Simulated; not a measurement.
**C₂H₃FO₂: two torsions**

How does the energy of C₂H₃FO₂, SMILES O=CC(O)F change over two coordinates at once? A grid of runs gives the map.

Program: an electronic-structure code. Level of theory: RKS PBE0-D4/def2-TZVP. These are calculated values, not measurements.

## Step 1: Where the work starts

SMILES `O=CC(O)F`, 8 atoms, charge 0, spin multiplicity 1.

Atoms are counted from 1 here; the program's logs count them from 0.

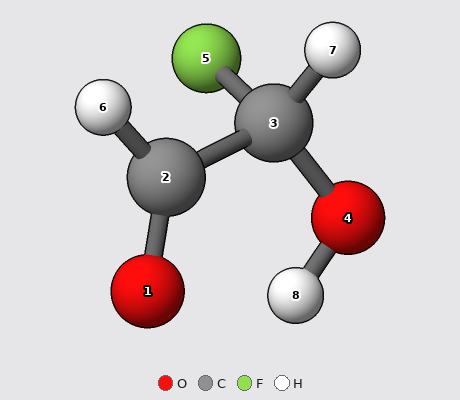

Start geometry, drawn with oxygen red, carbon grey, fluorine green, hydrogen white; atoms are numbered from 1 in the order of the file.

As a file:

```xyz
8

O    -1.6730    0.0332    0.4552
C    -0.8349    0.2935   -0.3851
C     0.6529    0.0249   -0.0948
O     0.8328   -0.2994    1.2101
F     0.9470   -1.0414   -0.9720
H    -1.1001    0.6597   -1.4147
H     1.3229    0.8653   -0.3856
H    -0.0554   -0.5928    1.5309
```

This geometry comes from a loose relaxation at PBE in a small basis, which is not shown.

## Step 2: The minimum at this level

File input.yaml:

```yaml
crystal:
  periodic: [false, false, false]
  atoms:
    - { symbol: O, position_ang: [-1.673044, 0.03318, 0.455214] }
    - { symbol: C, position_ang: [-0.834871, 0.293481, -0.385079] }
    - { symbol: C, position_ang: [0.652855, 0.024935, -0.094753] }
    - { symbol: O, position_ang: [0.832802, -0.299447, 1.210135] }
    - { symbol: F, position_ang: [0.946993, -1.041439, -0.971993] }
    - { symbol: H, position_ang: [-1.100121, 0.659678, -1.414706] }
    - { symbol: H, position_ang: [1.322918, 0.86531, -0.385552] }
    - { symbol: H, position_ang: [-0.055432, -0.592798, 1.530934] }
basis:
  gaussian: { orbitals: def2-TZVP }
hamiltonian:
  xc: pbe0
  dispersion: d4
output:
  forces: true
relax:
  f_tol: 0.003
  max_steps: 120
```

Command:

```
$ dft run input.yaml --threads 1 --pin off --max-ram 2560MiB --backend cpu --events-out ev --progress --plain --runs-dir out
```

Log, cut to the lines that bear on the results:

```text
Warning: RAYON_NUM_THREADS=1 ignored (pool sized by the plan → 1); use --threads N
[...]
Functional definition: PBE0
[...]
950 factors; their error is unknown
[...]
mean field -8927.52822399 eV, -328.0806109357 hartree, gradient 2.6e-5 eV, S^2 0.000000; 0 other end points of the search recorded, 0 dependent functions left out
[...]
reference -8927.52824663 eV, -328.0806117675 hartree; 20, 20 occupied and 153, 153 virtual orbitals, 950 factors
relax step   1: F+E_penalty+E_count = -8927.62602034 eV  Δ(F+E_penalty+E_count) = +0.000e0 eV  max|allowed force component| = 1.022e0 eV/Å  Δτ_max = 0.0000 Å  (30 SCF iters, accepted)
[...]
relax step   3: F+E_penalty+E_count = -8927.66679928 eV  Δ(F+E_penalty+E_count) = +2.079e-4 eV  max|allowed force component| = 4.162e-1 eV/Å  Δτ_max = 0.0387 Å  (34 SCF iters, rejected (line search))
[...]
relax step   5: F+E_penalty+E_count = -8927.67555611 eV  Δ(F+E_penalty+E_count) = -2.067e-3 eV  max|allowed force component| = 4.188e-2 eV/Å  Δτ_max = 0.0190 Å  (33 SCF iters, accepted)
[...]
relax step   7: F+E_penalty+E_count = -8927.67582707 eV  Δ(F+E_penalty+E_count) = -1.663e-4 eV  max|allowed force component| = 1.284e-2 eV/Å  Δτ_max = 0.0110 Å  (34 SCF iters, accepted)
[...]
relax step   9: F+E_penalty+E_count = -8927.67587990 eV  Δ(F+E_penalty+E_count) = -1.313e-5 eV  max|allowed force component| = 1.380e-2 eV/Å  Δτ_max = 0.0031 Å  (35 SCF iters, accepted)
[...]
relax step  10: F+E_penalty+E_count = -8927.67588439 eV  Δ(F+E_penalty+E_count) = -4.489e-6 eV  max|allowed force component| = 1.937e-3 eV/Å  Δτ_max = 0.0011 Å  (35 SCF iters, accepted)
950 factors; their error is unknown
[...]
mean field -8927.57806431 eV, -328.0824425338 hartree, gradient 1.3e-5 eV, S^2 0.000000; 1 other end points of the search recorded, 0 dependent functions left out
[...]
reference -8927.57808707 eV, -328.0824433702 hartree; 20, 20 occupied and 153, 153 virtual orbitals, 950 factors
Total energy: -8927.67590715 eV, -328.0860381917 hartree
Atom 0 at    -1.673835     0.110888     0.448369 Å, force     0.001482    -0.000615    -0.000357 eV/Å
Atom 1 at    -0.838442     0.291559    -0.390961 Å, force    -0.000212     0.001505    -0.000607 eV/Å
Atom 2 at     0.635553     0.020852    -0.098651 Å, force    -0.001845    -0.001909     0.000606 eV/Å
Atom 3 at     0.831471    -0.325362     1.191742 Å, force     0.001937     0.000852    -0.000498 eV/Å
Atom 4 at     0.966684    -1.012036    -0.970704 Å, force    -0.000231     0.001377     0.000562 eV/Å
Atom 5 at    -1.087127     0.609802    -1.419246 Å, force    -0.000108    -0.000514     0.000141 eV/Å
Atom 6 at     1.279935     0.865143    -0.364345 Å, force     0.000047    -0.000664     0.000366 eV/Å
Atom 7 at    -0.022140    -0.617946     1.547995 Å, force    -0.001071    -0.000033    -0.000212 eV/Å
Dipole moment:    -0.058686     0.302788    -0.196561 e Å
```

Run time: 76 s. Hardware: 1 thread of Intel Xeon Platinum 8259CL at 2.50GHz (Skylake/Cascade Lake), shared host; peak memory 0.34 GiB.

Step by step:

```tsv
step	energy from step 1 (eV)	largest force component (eV/Å)
1	0.0000	1.0219
2	-0.0410	0.3407
3	-0.0408	0.4162
4	-0.0475	0.1248
5	-0.0495	0.0419
6	-0.0496	0.0388
7	-0.0498	0.0128
8	-0.0498	0.0064
9	-0.0499	0.0138
10	-0.0499	0.0019
```

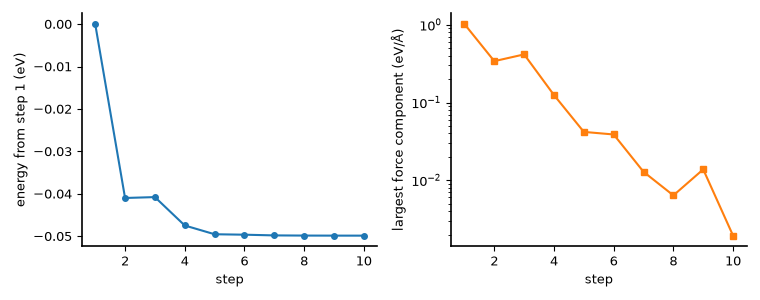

Energy and largest force along the relaxation.

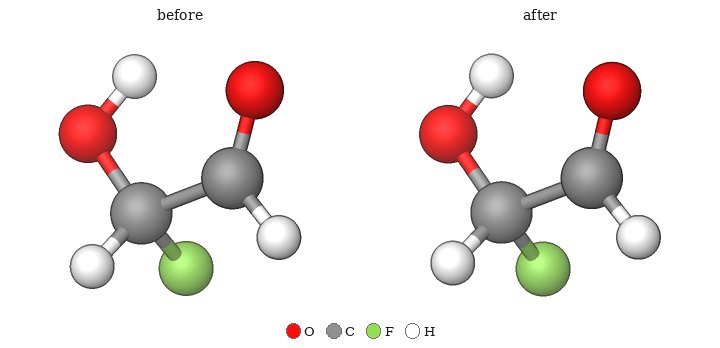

The geometry before (left) and after (right).

Bond lengths before and after, largest changes first:

```tsv
bond	before (Å)	after (Å)	change (Å)
C3–F5	1.412	1.392	-0.020
C2–H6	1.125	1.105	-0.020
O4–H8	0.989	0.970	-0.019
C3–H7	1.113	1.095	-0.019
O1–C2	1.215	1.198	-0.017
C2–C3	1.539	1.527	-0.013
C3–O4	1.357	1.350	-0.006
```

## Step 3: The grid

First coordinate, dihedral C2–C3–O4–H8: 9 values from −180 to 140 °, periodic. Second coordinate, dihedral O1–C2–C3–O4: 9 values from −180 to 140 °, periodic.

Nothing else is relaxed (all other coordinates rigid). Energies count from the relaxed molecule at the same level. Points are written as (first, second).

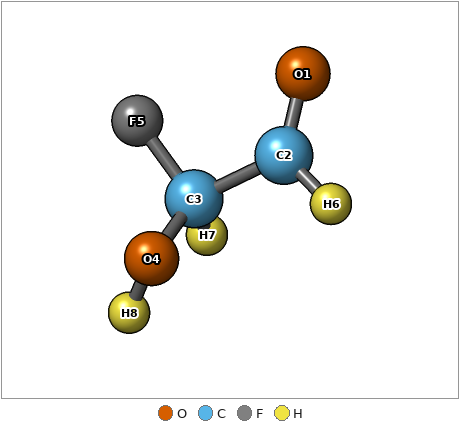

The geometry at (−140°, −140°).

Of the runs on the grid, 3 are shown in the steps below; the others differ only in the two coordinates.

## Step 4: Point (20°, −20°)

File input.yaml:

```yaml
crystal:
  periodic: [false, false, false]
  atoms:
    - { symbol: O, position_ang: [-1.673835, 0.110888, 0.448369] }
    - { symbol: C, position_ang: [-0.838442, 0.291559, -0.390961] }
    - { symbol: C, position_ang: [0.635553, 0.020852, -0.098651] }
    - { symbol: O, position_ang: [0.884998, 0.005608, 1.22834] }
    - { symbol: F, position_ang: [0.872628, -1.21791, -0.687077] }
    - { symbol: H, position_ang: [-1.087127, 0.609802, -1.419246] }
    - { symbol: H, position_ang: [1.301855, 0.730845, -0.59925] }
    - { symbol: H, position_ang: [0.041071, -0.146662, 1.681966] }
basis:
  gaussian: { orbitals: def2-TZVP }
hamiltonian:
  xc: pbe0
  dispersion: d4
output:
  forces: true
```

Command:

```
$ dft run input.yaml --threads 1 --pin off --max-ram 2560MiB --backend cpu --events-out ev --progress --plain --runs-dir out
```

Log, cut to the lines that bear on the results:

```text
Warning: RAYON_NUM_THREADS=1 ignored (pool sized by the plan → 1); use --threads N
[...]
[... 1 set-up line as earlier in the session ...]
[...]
950 factors; their error is unknown
[...]
mean field -8927.54783966 eV, -328.0813317982 hartree, gradient 2.0e-5 eV, S^2 0.000000; 0 other end points of the search recorded, 0 dependent functions left out
[...]
reference -8927.54786235 eV, -328.0813326322 hartree; 20, 20 occupied and 153, 153 virtual orbitals, 950 factors
Total energy: -8927.64591614 eV, -328.0849360423 hartree
Atom 0 at    -1.673835     0.110888     0.448369 Å, force     0.055644     0.133758     0.063172 eV/Å
Atom 1 at    -0.838442     0.291559    -0.390961 Å, force    -0.030209    -0.098281    -0.105730 eV/Å
Atom 2 at     0.635553     0.020852    -0.098651 Å, force     0.082650     0.125277    -0.007140 eV/Å
Atom 3 at     0.884998     0.005608     1.228340 Å, force    -0.027944     0.027048     0.058366 eV/Å
Atom 4 at     0.872628    -1.217910    -0.687077 Å, force    -0.025598     0.026682     0.006478 eV/Å
Atom 5 at    -1.087127     0.609802    -1.419246 Å, force    -0.057241    -0.053688    -0.020119 eV/Å
Atom 6 at     1.301855     0.730845    -0.599250 Å, force     0.004319    -0.030556     0.023829 eV/Å
Atom 7 at     0.041071    -0.146662     1.681966 Å, force    -0.001620    -0.130240    -0.018856 eV/Å
Dipole moment:    -0.040573     0.342018    -0.243879 e Å
```

Wall time 6.4 s (1 thread of Intel Xeon Platinum 8259CL at 2.50GHz (Skylake/Cascade Lake), shared host); peak memory 0.33 GiB.

That is 2.9 kJ/mol from the zero.

## Step 5: Point (−140°, −140°)

File input.yaml:

```yaml
crystal:
  periodic: [false, false, false]
  atoms:
    - { symbol: O, position_ang: [-1.673835, 0.110888, 0.448369] }
    - { symbol: C, position_ang: [-0.838442, 0.291559, -0.390961] }
    - { symbol: C, position_ang: [0.635553, 0.020852, -0.098651] }
    - { symbol: O, position_ang: [1.432518, 0.964198, -0.644824] }
    - { symbol: F, position_ang: [0.707594, 0.019676, 1.291238] }
    - { symbol: H, position_ang: [-1.087127, 0.609802, -1.419246] }
    - { symbol: H, position_ang: [0.953611, -0.975223, -0.423186] }
    - { symbol: H, position_ang: [2.21454, 0.51438, -1.001588] }
basis:
  gaussian: { orbitals: def2-TZVP }
hamiltonian:
  xc: pbe0
  dispersion: d4
output:
  forces: true
```

Command:

```
$ dft run input.yaml --threads 1 --pin off --max-ram 2560MiB --backend cpu --events-out ev --progress --plain --runs-dir out
```

Log, cut to the lines that bear on the results:

```text
Warning: RAYON_NUM_THREADS=1 ignored (pool sized by the plan → 1); use --threads N
[...]
[... 1 set-up line as earlier in the session ...]
[...]
950 factors; their error is unknown
[...]
mean field -8927.25887584 eV, -328.0707125737 hartree, gradient 2.6e-5 eV, S^2 0.000000; 0 other end points of the search recorded, 0 dependent functions left out
[...]
reference -8927.25889872 eV, -328.0707134147 hartree; 20, 20 occupied and 153, 153 virtual orbitals, 950 factors
Total energy: -8927.35503425 eV, -328.0742463301 hartree
Atom 0 at    -1.673835     0.110888     0.448369 Å, force     0.090225     0.202960    -0.493701 eV/Å
Atom 1 at    -0.838442     0.291559    -0.390961 Å, force    -0.360025    -0.440749     0.311633 eV/Å
Atom 2 at     0.635553     0.020852    -0.098651 Å, force    -0.532384    -0.354323     1.298657 eV/Å
Atom 3 at     1.432518     0.964198    -0.644824 Å, force     0.774904     0.193509    -0.673640 eV/Å
Atom 4 at     0.707594     0.019676     1.291238 Å, force     0.539466    -0.033136    -0.607191 eV/Å
Atom 5 at    -1.087127     0.609802    -1.419246 Å, force     0.074586     0.117895    -0.096339 eV/Å
Atom 6 at     0.953611    -0.975223    -0.423186 Å, force    -0.354055    -0.235962    -0.023862 eV/Å
Atom 7 at     2.214540     0.514380    -1.001588 Å, force    -0.232717     0.549805     0.284443 eV/Å
Dipole moment:     0.512092    -0.237452    -0.716282 e Å
```

Run time: 6.8 s. Hardware: 1 thread of Intel Xeon Platinum 8259CL at 2.50GHz (Skylake/Cascade Lake), shared host; peak memory 0.32 GiB.

Energy on the map's scale: 31.0 kJ/mol.

## Step 6: The run at (−180°, −20°)

File input.yaml:

```yaml
crystal:
  periodic: [false, false, false]
  atoms:
    - { symbol: O, position_ang: [-1.673835, 0.110888, 0.448369] }
    - { symbol: C, position_ang: [-0.838442, 0.291559, -0.390961] }
    - { symbol: C, position_ang: [0.635553, 0.020852, -0.098651] }
    - { symbol: O, position_ang: [0.884998, 0.005608, 1.22834] }
    - { symbol: F, position_ang: [0.872628, -1.21791, -0.687077] }
    - { symbol: H, position_ang: [-1.087127, 0.609802, -1.419246] }
    - { symbol: H, position_ang: [1.301855, 0.730845, -0.59925] }
    - { symbol: H, position_ang: [1.831947, -0.170005, 1.345054] }
basis:
  gaussian: { orbitals: def2-TZVP }
hamiltonian:
  xc: pbe0
  dispersion: d4
output:
  forces: true
```

Command:

```
$ dft run input.yaml --threads 1 --pin off --max-ram 2560MiB --backend cpu --events-out ev --progress --plain --runs-dir out
```

Log, cut to the lines that bear on the results:

```text
Warning: RAYON_NUM_THREADS=1 ignored (pool sized by the plan → 1); use --threads N
[...]
[... 1 set-up line as earlier in the session ...]
[...]
950 factors; their error is unknown
[...]
mean field -8927.28360692 eV, -328.0716214241 hartree, gradient 2.8e-5 eV, S^2 0.000000; 0 other end points of the search recorded, 0 dependent functions left out
[...]
reference -8927.28362997 eV, -328.0716222713 hartree; 20, 20 occupied and 153, 153 virtual orbitals, 950 factors
Total energy: -8927.38062178 eV, -328.0751866546 hartree
Atom 0 at    -1.673835     0.110888     0.448369 Å, force     0.063695     0.211335    -0.419679 eV/Å
Atom 1 at    -0.838442     0.291559    -0.390961 Å, force    -0.255707    -0.175541     0.902818 eV/Å
Atom 2 at     0.635553     0.020852    -0.098651 Å, force     0.215594     0.241668    -0.473364 eV/Å
Atom 3 at     0.884998     0.005608     1.228340 Å, force     0.243006    -0.396385     0.388087 eV/Å
Atom 4 at     0.872628    -1.217910    -0.687077 Å, force     0.087670    -0.015816    -0.002760 eV/Å
Atom 5 at    -1.087127     0.609802    -1.419246 Å, force     0.081651    -0.034895    -0.095484 eV/Å
Atom 6 at     1.301855     0.730845    -0.599250 Å, force    -0.049847     0.038756    -0.376544 eV/Å
Atom 7 at     1.831947    -0.170005     1.345054 Å, force    -0.386062     0.130879     0.076925 eV/Å
Dipole moment:     0.577644     0.316776    -0.296207 e Å
```

Wall time 6.2 s (1 thread of Intel Xeon Platinum 8259CL at 2.50GHz (Skylake/Cascade Lake), shared host); peak memory 0.32 GiB.

That is 28.5 kJ/mol from the zero.

## Step 7: All points together

81 points were computed. Energies in kJ/mol, from the relaxed molecule at the same level:

```tsv
dihedral O1–C2–C3–O4 (°) ↓, dihedral C2–C3–O4–H8 (°) →	−180	−140	−100	−60	−20	20	60	100	140
140	18.2	21.5	33.1	41.8	39.3	24.0	18.4	27.3	27.0
100	19.3	21.3	29.8	35.5	34.9	23.2	17.4	27.0	28.0
60	23.0	24.7	32.5	31.9	26.9	22.0	21.6	32.7	33.1
20	23.1	25.7	34.5	30.8	11.5	6.6	16.4	31.7	32.8
−20	28.5	33.0	44.3	45.8	26.6	2.9	12.0	32.2	36.0
−60	34.7	39.6	52.7	58.8	48.8	24.3	19.9	38.2	42.3
−100	32.1	36.4	50.0	57.5	51.9	33.7	25.7	38.2	40.9
−140	25.9	31.0	45.3	52.5	46.5	32.8	26.4	34.9	34.7
−180	22.4	27.6	41.8	50.0	44.4	30.0	25.3	33.1	31.5
```

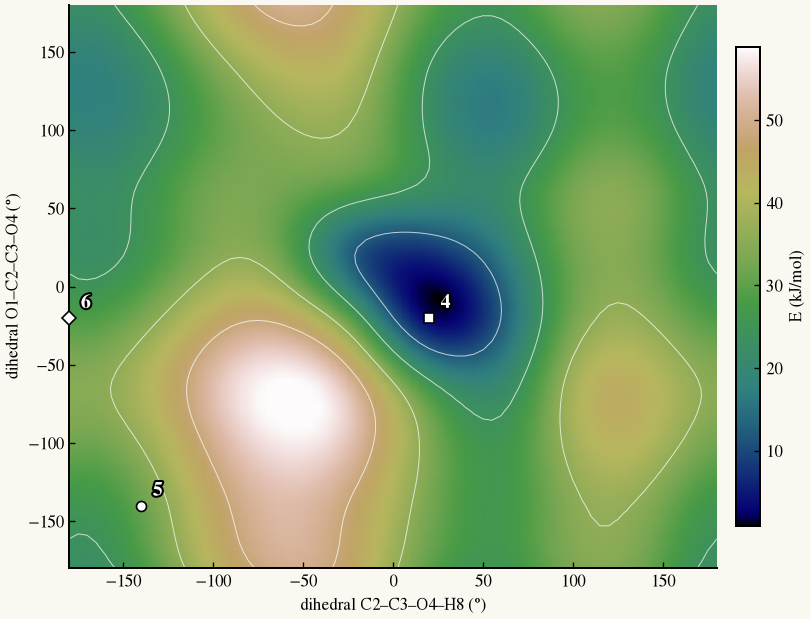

The map; numbers mark the steps of this session that print a point's run. In the figure: a smooth colour map. Between grid points the surface is interpolated.

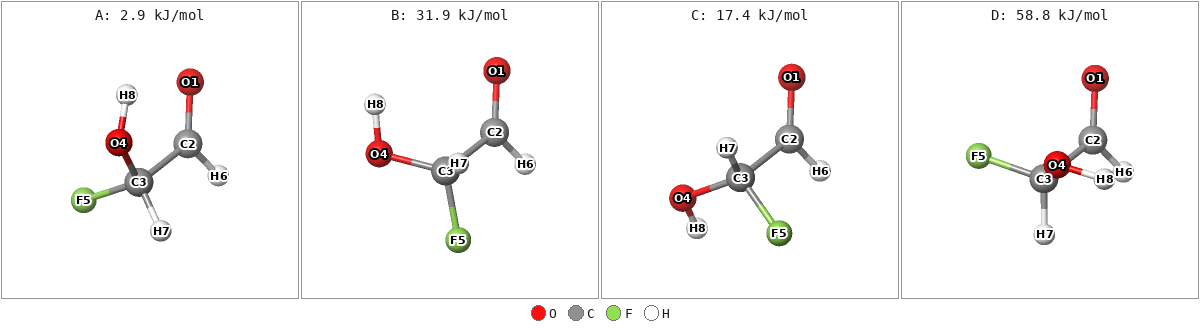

Structures on the grid, at one scale: A at (20°, −20°); B at (−60°, 60°); C at (60°, 100°); D at (−60°, −60°).

The largest force on an atom (eV/Å) at each point:

```tsv
dihedral O1–C2–C3–O4 (°) ↓, dihedral C2–C3–O4–H8 (°) →	−180	−140	−100	−60	−20	20	60	100	140
140	0.92	0.94	1.43	1.62	1.25	1.49	1.18	1.26	1.30
100	1.13	1.16	1.78	2.04	1.70	1.22	1.24	1.62	1.44
60	1.24	1.09	1.65	1.92	1.56	1.14	1.15	1.58	1.52
20	1.16	0.90	1.13	1.32	0.80	0.46	0.60	1.07	1.08
−20	0.95	0.79	0.94	1.08	0.59	0.16	0.62	1.08	1.02
−60	0.76	1.00	1.49	1.65	1.27	0.74	0.79	1.15	1.13
−100	1.34	1.56	2.11	2.34	2.02	1.58	1.55	1.86	1.70
−140	1.35	1.45	1.87	2.10	1.75	1.40	1.42	1.76	1.70
−180	0.92	1.00	1.40	1.59	1.47	1.49	1.16	1.30	1.31
```

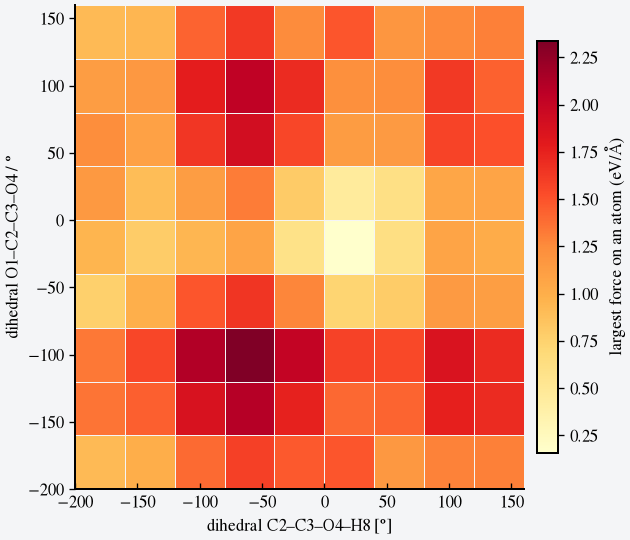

The largest force on an atom over the grid. In the figure: one coloured cell a grid point.

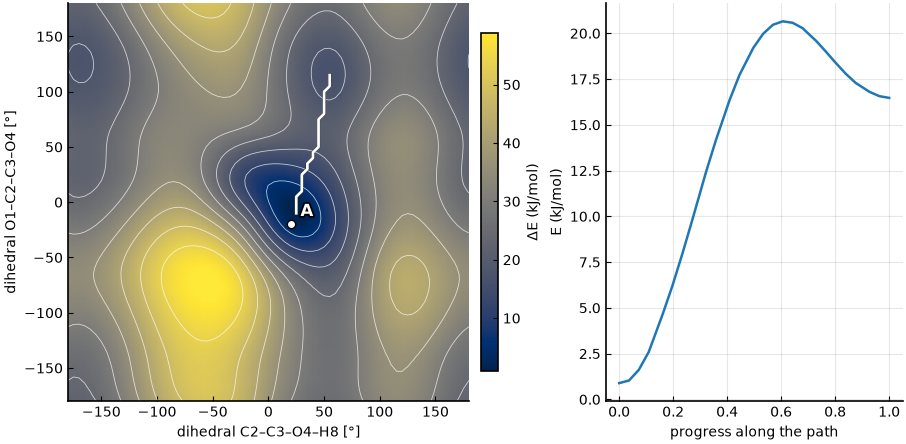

The easiest path on the interpolated surface, from its minimum near A. The picture shows a smooth colour map, a line along the lowest path, the energy along the path at the right.

## Step 8: Summary of results

| quantity | value |
| --- | --- |
| lowest point | (20°, −20°), 2.9 kJ/mol |
| highest computed point | (−60°, −60°), 55.9 kJ/mol above the lowest |
| largest force on an atom (eV/Å) | 0.16 at (20°, −20°) to 2.34 at (−60°, −100°); 0.16 at the lowest point |
| time for the whole task | 11 min on 1 thread, shared host |

The lowest computed point is at (20°, −20°), 2.9 kJ/mol from the relaxed molecule at the same level. There are further wells near (60°, 100°) (14.5 kJ/mol above the lowest at that grid point); (−180°, 140°) (15.3 kJ/mol above the lowest at that grid point). The highest computed point, (−60°, −60°), lies 55.9 kJ/mol above the lowest. On the interpolated surface the easiest way out of the lowest well to the well at (60°, 100°) passes a barrier of about 20 kJ/mol. Round the minimum the valley is somewhat tilted: raising dihedral C2–C3–O4–H8 shifts the best value of dihedral O1–C2–C3–O4 downwards (coupling k₁₂/√(k₁₁k₂₂) about 0.4).
